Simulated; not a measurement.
## Molecular dynamics, with input and output: SiH3F (part 1 of 4)

SiH3F, computed with RKS B3LYP/def2-SVPD.

It belongs to a series of runs on one base structure; here: dynamics from the highest image of the converged band. Figures and captions count atoms from 1; the log counts them from 0 in places.

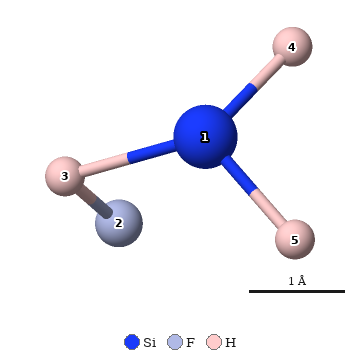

*The structure as given in the input (ball-and-stick view, seen at a tilt; atoms are numbered from 1 in the order of the input).*

Input file:
```yaml
crystal:
  periodic: [false, false, false]
  atoms:
    - { symbol: Si, position_ang: [0.172793, 0.0, -0.413804] }
    - { symbol: F, position_ang: [0.988854, 0.0, 1.443096] }
    - { symbol: H, position_ang: [1.607271, 0.0, 0.470321] }
    - { symbol: H, position_ang: [-0.762909, 1.169832, -0.309957] }
    - { symbol: H, position_ang: [-0.762909, -1.169832, -0.309957] }
basis:
  gaussian: { orbitals: def2-SVPD }
hamiltonian:
  xc: b3lyp
md:
  timestep: 0.5
  n_steps: 200
  ensemble: nve
  temperature: 100.0
  initial_velocities: maxwell_boltzmann
  seed: 10527
```

Command:
```bash
dft run input.yaml --threads 1 --pin off --max-ram 2048MiB --backend cpu --events-out ev --progress --plain --runs-dir out
```

Log:
```
Engine: dft, aarch64-unknown-linux-gnu
Functional definition: B3LYP
  parameter a0 = 0.2
  parameter ax = 0.72
  parameter ac = 0.81
  exchange = (1 - a0 - ax)*slater_x + ax*b88_x + a0*exact_x
  correlation = (1 - ac)*vwn_rpa_c + ac*lyp_c
614 factors; their error is unknown
mean field evaluation 1: about -10635.4776 eV, gradient 3.1e1 eV
mean field evaluation 2: about -10627.4436 eV, gradient 7.6e1 eV
mean field evaluation 4: about -10637.1581 eV, gradient 1.8e0 eV
mean field evaluation 8: about -10637.2326 eV, gradient 2.5e-2 eV
mean field -10637.23260736 eV, -390.9110881451 hartree, gradient 4.8e-5 eV, S^2 0.000000; 0 other end points of the search recorded, 0 dependent functions left out
the calculation of the forces begins
reference -10637.23283456 eV, -390.9110964947 hartree; 13, 13 occupied and 58, 58 virtual orbitals, 614 factors
md step     0: t =     0.00 fs  T =   100.0 K  F+E_penalty+E_count = -10637.23260736 eV  E_kin = 0.038778 eV  conserved = -10637.19382936 eV  (26 SCF iters)
these checks for a lower state are left out or cut short: starts, cluster_reference, orbital_swaps, neighbouring_geometries, increment
614 factors; their error is unknown
mean field evaluation 16: about -10637.1674 eV, gradient 4.6e-1 eV
mean field -10637.23214594 eV, -390.9110711884 hartree, gradient 1.1e-5 eV, S^2 0.000000; 0 other end points of the search recorded, 0 dependent functions left out
the calculation of the forces begins
reference -10637.23237311 eV, -390.9110795367 hartree; 13, 13 occupied and 58, 58 virtual orbitals, 614 factors
md step     1: t =     0.50 fs  T =    98.8 K  F+E_penalty+E_count = -10637.23214594 eV  E_kin = 0.038318 eV  conserved = -10637.19382761 eV  (31 SCF iters)
[... from here on the SCF iterations and repeated set-up lines of each step are left out, up to the last step ...]
md step     2: t =     1.00 fs  T =    94.5 K  F+E_penalty+E_count = -10637.23046929 eV  E_kin = 0.036652 eV  conserved = -10637.19381768 eV  (31 SCF iters)
md step     3: t =     1.50 fs  T =    87.5 K  F+E_penalty+E_count = -10637.22774625 eV  E_kin = 0.033946 eV  conserved = -10637.19380003 eV  (31 SCF iters)
md step     4: t =     2.00 fs  T =    78.6 K  F+E_penalty+E_count = -10637.22426385 eV  E_kin = 0.030487 eV  conserved = -10637.19377696 eV  (30 SCF iters)
md step     5: t =     2.50 fs  T =    68.7 K  F+E_penalty+E_count = -10637.22039392 eV  E_kin = 0.026643 eV  conserved = -10637.19375121 eV  (31 SCF iters)
md step     6: t =     3.00 fs  T =    58.9 K  F+E_penalty+E_count = -10637.21654981 eV  E_kin = 0.022823 eV  conserved = -10637.19372631 eV  (31 SCF iters)
md step     7: t =     3.50 fs  T =    50.1 K  F+E_penalty+E_count = -10637.21313488 eV  E_kin = 0.019430 eV  conserved = -10637.19370459 eV  (31 SCF iters)
md step     8: t =     4.00 fs  T =    43.3 K  F+E_penalty+E_count = -10637.21049572 eV  E_kin = 0.016807 eV  conserved = -10637.19368910 eV  (30 SCF iters)
md step     9: t =     4.50 fs  T =    39.2 K  F+E_penalty+E_count = -10637.20887927 eV  E_kin = 0.015198 eV  conserved = -10637.19368149 eV  (31 SCF iters)
md step    10: t =     5.00 fs  T =    38.0 K  F+E_penalty+E_count = -10637.20840666 eV  E_kin = 0.014724 eV  conserved = -10637.19368229 eV  (30 SCF iters)
md step    11: t =     5.50 fs  T =    39.6 K  F+E_penalty+E_count = -10637.20906512 eV  E_kin = 0.015374 eV  conserved = -10637.19369065 eV  (30 SCF iters)
md step    12: t =     6.00 fs  T =    43.9 K  F+E_penalty+E_count = -10637.21072055 eV  E_kin = 0.017016 eV  conserved = -10637.19370470 eV  (30 SCF iters)
md step    13: t =     6.50 fs  T =    50.1 K  F+E_penalty+E_count = -10637.21314835 eV  E_kin = 0.019427 eV  conserved = -10637.19372151 eV  (30 SCF iters)
md step    14: t =     7.00 fs  T =    57.6 K  F+E_penalty+E_count = -10637.21607907 eV  E_kin = 0.022341 eV  conserved = -10637.19373771 eV  (31 SCF iters)
md step    15: t =     7.50 fs  T =    65.8 K  F+E_penalty+E_count = -10637.21925131 eV  E_kin = 0.025502 eV  conserved = -10637.19374954 eV  (31 SCF iters)
md step    16: t =     8.00 fs  T =    74.0 K  F+E_penalty+E_count = -10637.22246685 eV  E_kin = 0.028712 eV  conserved = -10637.19375478 eV  (31 SCF iters)
md step    17: t =     8.50 fs  T =    82.2 K  F+E_penalty+E_count = -10637.22563543 eV  E_kin = 0.031884 eV  conserved = -10637.19375095 eV  (26 SCF iters)
md step    18: t =     9.00 fs  T =    90.4 K  F+E_penalty+E_count = -10637.22881087 eV  E_kin = 0.035074 eV  conserved = -10637.19373673 eV  (31 SCF iters)
md step    19: t =     9.50 fs  T =    99.3 K  F+E_penalty+E_count = -10637.23221077 eV  E_kin = 0.038499 eV  conserved = -10637.19371194 eV  (29 SCF iters)
md step    20: t =    10.00 fs  T =   109.7 K  F+E_penalty+E_count = -10637.23622115 eV  E_kin = 0.042544 eV  conserved = -10637.19367712 eV  (30 SCF iters)
md step    21: t =    10.50 fs  T =   123.2 K  F+E_penalty+E_count = -10637.24138914 eV  E_kin = 0.047756 eV  conserved = -10637.19363329 eV  (30 SCF iters)
md step    22: t =    11.00 fs  T =   141.4 K  F+E_penalty+E_count = -10637.24840821 eV  E_kin = 0.054827 eV  conserved = -10637.19358158 eV  (29 SCF iters)
md step    23: t =    11.50 fs  T =   166.5 K  F+E_penalty+E_count = -10637.25810222 eV  E_kin = 0.064579 eV  conserved = -10637.19352284 eV  (30 SCF iters)
md step    24: t =    12.00 fs  T =   201.0 K  F+E_penalty+E_count = -10637.27141368 eV  E_kin = 0.077956 eV  conserved = -10637.19345744 eV  (30 SCF iters)
md step    25: t =    12.50 fs  T =   247.6 K  F+E_penalty+E_count = -10637.28940052 eV  E_kin = 0.096015 eV  conserved = -10637.19338524 eV  (30 SCF iters)
md step    26: t =    13.00 fs  T =   309.3 K  F+E_penalty+E_count = -10637.31324184 eV  E_kin = 0.119936 eV  conserved = -10637.19330581 eV  (30 SCF iters)
md step    27: t =    13.50 fs  T =   389.5 K  F+E_penalty+E_count = -10637.34424945 eV  E_kin = 0.151030 eV  conserved = -10637.19321899 eV  (30 SCF iters)
md step    28: t =    14.00 fs  T =   491.9 K  F+E_penalty+E_count = -10637.38387697 eV  E_kin = 0.190751 eV  conserved = -10637.19312594 eV  (29 SCF iters)
md step    29: t =    14.50 fs  T =   620.7 K  F+E_penalty+E_count = -10637.43371324 eV  E_kin = 0.240683 eV  conserved = -10637.19302978 eV  (30 SCF iters)
md step    30: t =    15.00 fs  T =   780.1 K  F+E_penalty+E_count = -10637.49544638 eV  E_kin = 0.302510 eV  conserved = -10637.19293673 eV  (30 SCF iters)
md step    31: t =    15.50 fs  T =   974.6 K  F+E_penalty+E_count = -10637.57078374 eV  E_kin = 0.377927 eV  conserved = -10637.19285629 eV  (29 SCF iters)
md step    32: t =    16.00 fs  T =  1208.2 K  F+E_penalty+E_count = -10637.66132293 eV  E_kin = 0.468522 eV  conserved = -10637.19280046 eV  (29 SCF iters)
md step    33: t =    16.50 fs  T =  1484.3 K  F+E_penalty+E_count = -10637.76838196 eV  E_kin = 0.575600 eV  conserved = -10637.19278218 eV  (29 SCF iters)
md step    34: t =    17.00 fs  T =  1805.1 K  F+E_penalty+E_count = -10637.89280979 eV  E_kin = 0.699997 eV  conserved = -10637.19281235 eV  (29 SCF iters)
md step    35: t =    17.50 fs  T =  2171.1 K  F+E_penalty+E_count = -10638.03481799 eV  E_kin = 0.841922 eV  conserved = -10637.19289566 eV  (27 SCF iters)
md step    36: t =    18.00 fs  T =  2580.9 K  F+E_penalty+E_count = -10638.19387254 eV  E_kin = 1.000838 eV  conserved = -10637.19303441 eV  (29 SCF iters)
md step    37: t =    18.50 fs  T =  3031.1 K  F+E_penalty+E_count = -10638.36862303 eV  E_kin = 1.175391 eV  conserved = -10637.19323157 eV  (30 SCF iters)
md step    38: t =    19.00 fs  T =  3515.7 K  F+E_penalty+E_count = -10638.55682395 eV  E_kin = 1.363326 eV  conserved = -10637.19349818 eV  (29 SCF iters)
md step    39: t =    19.50 fs  T =  4026.2 K  F+E_penalty+E_count = -10638.75515108 eV  E_kin = 1.561293 eV  conserved = -10637.19385819 eV  (28 SCF iters)
md step    40: t =    20.00 fs  T =  4550.4 K  F+E_penalty+E_count = -10638.95888859 eV  E_kin = 1.764553 eV  conserved = -10637.19433592 eV  (29 SCF iters)
md step    41: t =    20.50 fs  T =  5071.7 K  F+E_penalty+E_count = -10639.16165319 eV  E_kin = 1.966717 eV  conserved = -10637.19493621 eV  (27 SCF iters)
md step    42: t =    21.00 fs  T =  5569.7 K  F+E_penalty+E_count = -10639.35543862 eV  E_kin = 2.159821 eV  conserved = -10637.19561807 eV  (28 SCF iters)
md step    43: t =    21.50 fs  T =  6021.4 K  F+E_penalty+E_count = -10639.53127846 eV  E_kin = 2.334986 eV  conserved = -10637.19629197 eV  (27 SCF iters)
md step    44: t =    22.00 fs  T =  6404.9 K  F+E_penalty+E_count = -10639.68052822 eV  E_kin = 2.483682 eV  conserved = -10637.19684608 eV  (27 SCF iters)
md step    45: t =    22.50 fs  T =  6702.7 K  F+E_penalty+E_count = -10639.79637513 eV  E_kin = 2.599184 eV  conserved = -10637.19719094 eV  (27 SCF iters)
md step    46: t =    23.00 fs  T =  6905.2 K  F+E_penalty+E_count = -10639.87499791 eV  E_kin = 2.677709 eV  conserved = -10637.19728919 eV  (27 SCF iters)
md step    47: t =    23.50 fs  T =  7011.3 K  F+E_penalty+E_count = -10639.91599499 eV  E_kin = 2.718835 eV  conserved = -10637.19715988 eV  (27 SCF iters)
md step    48: t =    24.00 fs  T =  7027.7 K  F+E_penalty+E_count = -10639.92204733 eV  E_kin = 2.725187 eV  conserved = -10637.19686020 eV  (27 SCF iters)
md step    49: t =    24.50 fs  T =  6966.9 K  F+E_penalty+E_count = -10639.89807319 eV  E_kin = 2.701612 eV  conserved = -10637.19646138 eV  (27 SCF iters)
md step    50: t =    25.00 fs  T =  6844.6 K  F+E_penalty+E_count = -10639.85021160 eV  E_kin = 2.654182 eV  conserved = -10637.19602970 eV  (27 SCF iters)
md step    51: t =    25.50 fs  T =  6677.2 K  F+E_penalty+E_count = -10639.78490258 eV  E_kin = 2.589288 eV  conserved = -10637.19561419 eV  (27 SCF iters)
md step    52: t =    26.00 fs  T =  6480.4 K  F+E_penalty+E_count = -10639.70821120 eV  E_kin = 2.512965 eV  conserved = -10637.19524639 eV  (28 SCF iters)
md step    53: t =    26.50 fs  T =  6267.7 K  F+E_penalty+E_count = -10639.62541349 eV  E_kin = 2.430472 eV  conserved = -10637.19494182 eV  (28 SCF iters)
md step    54: t =    27.00 fs  T =  6050.1 K  F+E_penalty+E_count = -10639.54080372 eV  E_kin = 2.346099 eV  conserved = -10637.19470483 eV  (27 SCF iters)
md step    55: t =    27.50 fs  T =  5836.1 K  F+E_penalty+E_count = -10639.45765714 eV  E_kin = 2.263124 eV  conserved = -10637.19453298 eV  (23 SCF iters)
md step    56: t =    28.00 fs  T =  5631.7 K  F+E_penalty+E_count = -10639.37829019 eV  E_kin = 2.183870 eV  conserved = -10637.19442000 eV  (28 SCF iters)
md step    57: t =    28.50 fs  T =  5440.8 K  F+E_penalty+E_count = -10639.30417239 eV  E_kin = 2.109815 eV  conserved = -10637.19435772 eV  (29 SCF iters)
md step    58: t =    29.00 fs  T =  5265.2 K  F+E_penalty+E_count = -10639.23606046 eV  E_kin = 2.041723 eV  conserved = -10637.19433726 eV  (29 SCF iters)
md step    59: t =    29.50 fs  T =  5105.4 K  F+E_penalty+E_count = -10639.17413777 eV  E_kin = 1.979788 eV  conserved = -10637.19435002 eV  (29 SCF iters)
md step    60: t =    30.00 fs  T =  4961.0 K  F+E_penalty+E_count = -10639.11814798 eV  E_kin = 1.923760 eV  conserved = -10637.19438805 eV  (29 SCF iters)
md step    61: t =    30.50 fs  T =  4830.3 K  F+E_penalty+E_count = -10639.06751982 eV  E_kin = 1.873076 eV  conserved = -10637.19444348 eV  (28 SCF iters)
md step    62: t =    31.00 fs  T =  4711.4 K  F+E_penalty+E_count = -10639.02148802 eV  E_kin = 1.826979 eV  conserved = -10637.19450861 eV  (28 SCF iters)
md step    63: t =    31.50 fs  T =  4602.2 K  F+E_penalty+E_count = -10638.97921269 eV  E_kin = 1.784637 eV  conserved = -10637.19457528 eV  (28 SCF iters)
md step    64: t =    32.00 fs  T =  4500.7 K  F+E_penalty+E_count = -10638.93990029 eV  E_kin = 1.745265 eV  conserved = -10637.19463575 eV  (29 SCF iters)
md step    65: t =    32.50 fs  T =  4405.2 K  F+E_penalty+E_count = -10638.90291738 eV  E_kin = 1.708235 eV  conserved = -10637.19468287 eV  (29 SCF iters)
md step    66: t =    33.00 fs  T =  4314.7 K  F+E_penalty+E_count = -10638.86788551 eV  E_kin = 1.673172 eV  conserved = -10637.19471341 eV  (29 SCF iters)
md step    67: t =    33.50 fs  T =  4229.2 K  F+E_penalty+E_count = -10638.83473045 eV  E_kin = 1.640002 eV  conserved = -10637.19472866 eV  (29 SCF iters)
md step    68: t =    34.00 fs  T =  4149.1 K  F+E_penalty+E_count = -10638.80366105 eV  E_kin = 1.608924 eV  conserved = -10637.19473704 eV  (29 SCF iters)
md step    69: t =    34.50 fs  T =  4075.2 K  F+E_penalty+E_count = -10638.77504098 eV  E_kin = 1.580283 eV  conserved = -10637.19475781 eV  (27 SCF iters)
md step    70: t =    35.00 fs  T =  4008.2 K  F+E_penalty+E_count = -10638.74910885 eV  E_kin = 1.554285 eV  conserved = -10637.19482368 eV  (28 SCF iters)
md step    71: t =    35.50 fs  T =  3946.9 K  F+E_penalty+E_count = -10638.72551194 eV  E_kin = 1.530529 eV  conserved = -10637.19498281 eV  (27 SCF iters)
md step    72: t =    36.00 fs  T =  3887.1 K  F+E_penalty+E_count = -10638.70264707 eV  E_kin = 1.507354 eV  conserved = -10637.19529265 eV  (24 SCF iters)
md step    73: t =    36.50 fs  T =  3819.4 K  F+E_penalty+E_count = -10638.67690923 eV  E_kin = 1.481106 eV  conserved = -10637.19580296 eV  (26 SCF iters)
md step    74: t =    37.00 fs  T =  3727.9 K  F+E_penalty+E_count = -10638.64213326 eV  E_kin = 1.445616 eV  conserved = -10637.19651758 eV  (26 SCF iters)
md step    75: t =    37.50 fs  T =  3590.9 K  F+E_penalty+E_count = -10638.58981545 eV  E_kin = 1.392489 eV  conserved = -10637.19732668 eV  (26 SCF iters)
md step    76: t =    38.00 fs  T =  3386.2 K  F+E_penalty+E_count = -10638.51104721 eV  E_kin = 1.313107 eV  conserved = -10637.19794011 eV  (26 SCF iters)
md step    77: t =    38.50 fs  T =  3102.7 K  F+E_penalty+E_count = -10638.40104776 eV  E_kin = 1.203169 eV  conserved = -10637.19787891 eV  (26 SCF iters)
md step    78: t =    39.00 fs  T =  2757.7 K  F+E_penalty+E_count = -10638.26607257 eV  E_kin = 1.069397 eV  conserved = -10637.19667512 eV  (26 SCF iters)
md step    79: t =    39.50 fs  T =  2411.8 K  F+E_penalty+E_count = -10638.12955269 eV  E_kin = 0.935249 eV  conserved = -10637.19430398 eV  (26 SCF iters)
md step    80: t =    40.00 fs  T =  2164.8 K  F+E_penalty+E_count = -10638.03110834 eV  E_kin = 0.839485 eV  conserved = -10637.19162341 eV  (26 SCF iters)
md step    81: t =    40.50 fs  T =  2121.5 K  F+E_penalty+E_count = -10638.01283425 eV  E_kin = 0.822661 eV  conserved = -10637.19017375 eV  (26 SCF iters)
md step    82: t =    41.00 fs  T =  2335.3 K  F+E_penalty+E_count = -10638.09666172 eV  E_kin = 0.905595 eV  conserved = -10637.19106627 eV  (27 SCF iters)
md step    83: t =    41.50 fs  T =  2771.6 K  F+E_penalty+E_count = -10638.26870606 eV  E_kin = 1.074778 eV  conserved = -10637.19392801 eV  (27 SCF iters)
md step    84: t =    42.00 fs  T =  3320.6 K  F+E_penalty+E_count = -10638.48486042 eV  E_kin = 1.287661 eV  conserved = -10637.19719929 eV  (28 SCF iters)
md step    85: t =    42.50 fs  T =  3852.6 K  F+E_penalty+E_count = -10638.69338210 eV  E_kin = 1.493948 eV  conserved = -10637.19943436 eV  (28 SCF iters)
md step    86: t =    43.00 fs  T =  4271.3 K  F+E_penalty+E_count = -10638.85648190 eV  E_kin = 1.656338 eV  conserved = -10637.20014431 eV  (28 SCF iters)
md step    87: t =    43.50 fs  T =  4536.0 K  F+E_penalty+E_count = -10638.95860728 eV  E_kin = 1.758951 eV  conserved = -10637.19965659 eV  (28 SCF iters)
md step    88: t =    44.00 fs  T =  4652.3 K  F+E_penalty+E_count = -10639.00263350 eV  E_kin = 1.804064 eV  conserved = -10637.19856943 eV  (29 SCF iters)
md step    89: t =    44.50 fs  T =  4652.4 K  F+E_penalty+E_count = -10639.00146173 eV  E_kin = 1.804092 eV  conserved = -10637.19736959 eV  (29 SCF iters)
md step    90: t =    45.00 fs  T =  4575.9 K  F+E_penalty+E_count = -10638.97075061 eV  E_kin = 1.774427 eV  conserved = -10637.19632392 eV  (24 SCF iters)
md step    91: t =    45.50 fs  T =  4459.1 K  F+E_penalty+E_count = -10638.92468242 eV  E_kin = 1.729158 eV  conserved = -10637.19552477 eV  (29 SCF iters)
md step    92: t =    46.00 fs  T =  4330.6 K  F+E_penalty+E_count = -10638.87428845 eV  E_kin = 1.679318 eV  conserved = -10637.19497039 eV  (29 SCF iters)
md step    93: t =    46.50 fs  T =  4210.2 K  F+E_penalty+E_count = -10638.82726149 eV  E_kin = 1.632641 eV  conserved = -10637.19462014 eV  (29 SCF iters)
md step    94: t =    47.00 fs  T =  4110.6 K  F+E_penalty+E_count = -10638.78843665 eV  E_kin = 1.594015 eV  conserved = -10637.19442180 eV  (28 SCF iters)
md step    95: t =    47.50 fs  T =  4038.8 K  F+E_penalty+E_count = -10638.76050119 eV  E_kin = 1.566177 eV  conserved = -10637.19432449 eV  (29 SCF iters)
md step    96: t =    48.00 fs  T =  3998.3 K  F+E_penalty+E_count = -10638.74473528 eV  E_kin = 1.550457 eV  conserved = -10637.19427845 eV  (28 SCF iters)
md step    97: t =    48.50 fs  T =  3990.7 K  F+E_penalty+E_count = -10638.74173597 eV  E_kin = 1.547497 eV  conserved = -10637.19423898 eV  (29 SCF iters)
md step    98: t =    49.00 fs  T =  4017.5 K  F+E_penalty+E_count = -10638.75208216 eV  E_kin = 1.557913 eV  conserved = -10637.19416884 eV  (29 SCF iters)
md step    99: t =    49.50 fs  T =  4081.8 K  F+E_penalty+E_count = -10638.77687556 eV  E_kin = 1.582831 eV  conserved = -10637.19404458 eV  (28 SCF iters)
md step   100: t =    50.00 fs  T =  4188.4 K  F+E_penalty+E_count = -10638.81804496 eV  E_kin = 1.624177 eV  conserved = -10637.19386836 eV  (28 SCF iters)
md step   101: t =    50.50 fs  T =  4344.2 K  F+E_penalty+E_count = -10638.87826673 eV  E_kin = 1.684593 eV  conserved = -10637.19367397 eV  (28 SCF iters)
md step   102: t =    51.00 fs  T =  4556.4 K  F+E_penalty+E_count = -10638.96040967 eV  E_kin = 1.766883 eV  conserved = -10637.19352632 eV  (29 SCF iters)
md step   103: t =    51.50 fs  T =  4830.1 K  F+E_penalty+E_count = -10639.06653424 eV  E_kin = 1.873026 eV  conserved = -10637.19350778 eV  (29 SCF iters)
md step   104: t =    52.00 fs  T =  5165.2 K  F+E_penalty+E_count = -10639.19666257 eV  E_kin = 2.002969 eV  conserved = -10637.19369388 eV  (28 SCF iters)
md step   105: t =    52.50 fs  T =  5553.5 K  F+E_penalty+E_count = -10639.34767965 eV  E_kin = 2.153551 eV  conserved = -10637.19412909 eV  (29 SCF iters)
md step   106: t =    53.00 fs  T =  5977.4 K  F+E_penalty+E_count = -10639.51271759 eV  E_kin = 2.317902 eV  conserved = -10637.19481529 eV  (29 SCF iters)
md step   107: t =    53.50 fs  T =  6409.5 K  F+E_penalty+E_count = -10639.68118603 eV  E_kin = 2.485467 eV  conserved = -10637.19571907 eV  (24 SCF iters)
md step   108: t =    54.00 fs  T =  6814.6 K  F+E_penalty+E_count = -10639.83934900 eV  E_kin = 2.642561 eV  conserved = -10637.19678778 eV  (28 SCF iters)
md step   109: t =    54.50 fs  T =  7151.7 K  F+E_penalty+E_count = -10639.97122130 eV  E_kin = 2.773269 eV  conserved = -10637.19795216 eV  (27 SCF iters)
```

Run time: the B3LYP/def2-SVPD dynamics run behind this (5 atoms in its input) took 3.8 min of wall time on one thread of Arm Neoverse V2, with a peak memory of 0.12 GiB. The host was shared with other jobs. The program was a development build.
